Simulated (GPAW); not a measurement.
# A Sn chain with an H atom bridging one bond: relaxation, then transmission at several levels, part 3 of 3

Aim: the conductance of a Sn chain with an H atom bridging one bond after relaxation, and whether geometry, basis or functional moves it most.

GPAW 26.7.0; GPAW LCAO, PAW setups; relaxation of the junction within the symmetry of its start, lead ends held (the session's first sound run).

So far, transmission at the Fermi level (one spin): step 3 (GPAW, dzp, PBE, GPAW) 1.92; step 4 (basis szp(dzp), PBE, GPAW) 1.92; step 5 (basis sz(dzp), PBE, GPAW) 1.90; step 6 (revPBE) 1.91; step 7 (without the relaxation: geometry = "as built", PBE, GPAW) 2.74.

### Step 9. The levels side by side (continued)

Transmission, zone mean, sum over the listed spins against energy, zero at the Fermi level:

```
energy (eV)    dzp    szp     sz  dzp-revPBE  asbuilt
    -2.0000  0.508  0.534  0.596       0.510    0.505
    -1.7500  0.625  0.657  0.699       0.625    0.482
    -1.5000  0.730  0.761  0.791       0.728    0.386
    -1.2500  0.830  0.856  0.877       0.828    0.143
    -1.0000  0.925  0.941  0.956       0.924    0.222
    -0.7500   1.28   1.21   1.57        1.28     2.06
    -0.5000   2.02   2.02   1.99        2.01     2.51
    -0.2500   1.93   1.92   1.89        1.92     2.66
     0.0000   1.92   1.92   1.90        1.91     2.74
     0.2500   1.86   1.85   1.85        1.85     2.77
     0.5000   1.81   1.80   1.79        1.79     2.79
     0.7500   1.89   1.88   1.84        1.87     2.82
     1.0000   2.16   2.15   2.08        2.13     2.85
     1.2500   2.56   2.55   2.49        2.53     2.87
     1.5000   2.75   2.73   2.76        2.75     2.89
     1.5500   2.74   2.72   2.77        2.74     2.89
     1.7500   2.57   2.55   2.63        2.57     2.90
     2.0000   2.22   2.20   2.26        2.22     2.89
```

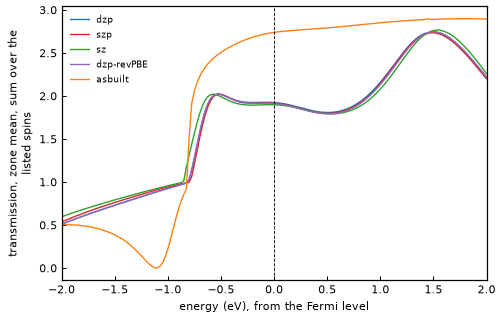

Transmission, zone mean, sum over the listed spins against energy.

### Step 10. Grid spacing 0.3, mixing 0.15, mixing history 3

The real-space grid carries density and potential; a coarse one breaks translation symmetry along the lead and scatters electrons that should pass. Mixing changes the road to self-consistency, not its end. The mixing history changes the road to self-consistency, not its end.

This step: GPAW LCAO, PAW setups; Landauer transmission from Green's functions with principal layers (ASE), zero bias (GPAW 26.7.0).

Input file run.py:

```python
import json
import numpy as np
from ase import Atoms
from ase.transport.calculators import TransportCalculator
from gpaw import GPAW, FermiDirac
from gpaw.lcao.tools import get_lcao_hamiltonian
from scipy.linalg import eigh

# The junction with lead layers at both ends, along the third cell vector
device = Atoms(
    ['Sn', 'Sn', 'Sn', 'Sn', 'Sn', 'Sn', 'H', 'Sn', 'Sn', 'Sn', 'Sn', 'Sn', 'Sn'],
    positions=[
        [4.50000, 4.50000, 1.37500],
        [4.50000, 4.50000, 4.12500],
        [4.50000, 4.50000, 6.87500],
        [4.50000, 4.50000, 9.62500],
        [4.50000, 4.50000, 12.37500],
        [3.23664, 4.50000, 15.19417],
        [4.68533, 4.50000, 16.60000],
        [3.23664, 4.50000, 18.00583],
        [4.50000, 4.50000, 20.82500],
        [4.50000, 4.50000, 23.57500],
        [4.50000, 4.50000, 26.32500],
        [4.50000, 4.50000, 29.07500],
        [4.50000, 4.50000, 31.82500]],
    cell=[[9.0, 0.0, 0.0], [0.0, 9.0, 0.0], [0.0, 0.0, 33.2]],
    pbc=True)

# One principal layer of the lead: the first 3 atoms of the device
lead = Atoms(
    ['Sn', 'Sn', 'Sn'],
    positions=[
        [4.50000, 4.50000, 1.37500],
        [4.50000, 4.50000, 4.12500],
        [4.50000, 4.50000, 6.87500]],
    cell=[[9.0, 0.0, 0.0], [0.0, 9.0, 0.0], [0.0, 0.0, 8.25]],
    pbc=True)

settings = dict(mode='lcao', basis='dzp', xc='PBE', h=0.3,
                occupations=FermiDirac(0.1), maxiter=250,
                mixer=dict(beta=0.15, nmaxold=3, weight=100.0),
                convergence=dict(density=0.0001))
energies = np.arange(-2, 2 + 1e-9, 0.025)
eta = 0.0001
n1, n2 = 1, 1
# k and -k transmit alike, so half of the mesh across the current serves
mesh = [(i, j) for i in range(n1) for j in range(n2) if (i, j) <= (-i % n1, -j % n2)]
weights = np.array([1 if (i, j) == (-i % n1, -j % n2) else 2 for i, j in mesh]) / (n1 * n2)

# [... helper functions left out ...]
fermi_lead = ground_state(lead, (1, 1, 14), 'lead.txt')
fermi_device = ground_state(device, (1, 1, 3), 'device.txt')
# [... loop over the mesh left out, but for ...]
        # Shift the lead onto the potential of the device's first layer
        shift = ((H[:, 0, 0] - H0[:, 0, 0]) / S0[0, 0]).real.mean()
# [...]
kT = 8.617333e-5 * 300
bias = [0.1, 0.2, 0.5, 1.0, 1.5, 2.0]
# [... integrals and printing left out ...]
```

Run with:

```
> OMP_NUM_THREADS=1 OPENBLAS_NUM_THREADS=1 python run.py
```

The log of the run:

```text
basis functions: device 281, principal layer 69
Fermi level: lead -2.9484 eV, device -2.8742 eV; lead shifted by -0.0031 eV
largest coupling past the next layer 3.84e-07 eV, largest misfit of the first layer 0.044 eV
  E-E_F (eV)   T (one spin)  [channel counts left out]
    -2.000    5.0210e-01
    -1.975    5.1486e-01
    -1.950    5.2735e-01
    -1.925    5.3959e-01
    -1.900    5.5162e-01
    -1.875    5.6344e-01
    -1.850    5.7508e-01
    -1.825    5.8656e-01
    -1.800    5.9788e-01
    -1.775    6.0907e-01
    -1.750    6.2013e-01
    -1.725    6.3108e-01
    -1.700    6.4193e-01
    -1.675    6.5268e-01
    -1.650    6.6336e-01
    -1.625    6.7395e-01
[...]
1.825    2.4760e+00
     1.850    2.4418e+00
     1.875    2.4067e+00
     1.900    2.3708e+00
     1.925    2.3344e+00
     1.950    2.2975e+00
     1.975    2.2603e+00
     2.000    2.2230e+00
conductance at 300 K: 1.9217 G0 a cell; thermopower 0.3385 uV/K
current from the zero-bias T(E) at 0.1 V: 14.885 uA
current from the zero-bias T(E) at 0.2 V: 29.746 uA
current from the zero-bias T(E) at 0.5 V: 74.032 uA
current from the zero-bias T(E) at 1.0 V: 147.5 uA
current from the zero-bias T(E) at 1.5 V: 217.22 uA
current from the zero-bias T(E) at 2.0 V: 275.71 uA
```

The job ended after 44 s (1 thread of Arm Neoverse V1, shared host; peak memory 0.42 GiB).

The run finished with changed settings (h = 0.3, beta = 0.15 and nmaxold = 3); it serves as a test.

The two runs compared:

```
                                           quantity    this run  sound run  difference
                                   conductance (G₀)      1.9217     1.9217     -2.9e-5
largest coupling past the next principal layer (eV)    3.841e-7   3.838e-7     2.8e-10
   largest misfit of the first principal layer (eV)    0.043832   0.047592    -0.00376
                    shift that aligns the lead (eV)  -0.0031249  0.0018660    -0.00499
         transmission at the Fermi level (one spin)      1.9232     1.9233     -2.8e-5
```

### Step 11. Results

- conductance: 1.92 G₀
- transmission at the Fermi level, mean of the spins: 1.92
- thermopower: about 0 (under 1.5 μV/K)

In the dzp basis the junction conducts 1.92 G₀ at 300 K, with T = 1.92 a spin at the Fermi level; the sz basis reaches that conductance within 10 %. Relaxation moved atoms by up to 1.3 Å and took the conductance from 2.74 to 1.92 G₀, as a ratio a larger change than the step from dzp to the minimal basis. At the Fermi level the three most open eigenchannels pass 0.99, 0.82 and 0.11. Measured against the first run (dzp), the nearest curve is that of dzp-revPBE (r.m.s. 0.012) and the farthest that of asbuilt (0.63). Over the compared runs wall time goes from 38 s (sz) to 84 s (dzp), on a shared host. The leads kept an estimated spacing and the cell its length, so the junction may be under some tension or compression. The geometry comes from the orbital basis, which tends to overbind, and kept the symmetry of the start, so a structure of lower symmetry may lie lower. The run had no spin polarisation, so a magnetic state, which chains and small molecules with open shells often have, wasn't tested. Spin-orbit coupling is left out, which matters for the heavy atoms here. An evenly spaced straight chain is an idealisation: free chains tend to dimerise, zigzag or, where a band edge lies near the Fermi level, turn magnetic. The currents use the zero-bias T(E) throughout, which holds only while the bias is small against the distance to the nearest feature.

[Logs are printed without paths, hosts, clocks, repeated set-up lines and the standing remarks that a program may print on its own settings, such as how far it seeks lower states.]

[Hosts, paths, dates, database ids (printed as entryN), source tags and the programs' standing remarks are cut or masked in the printed files.]
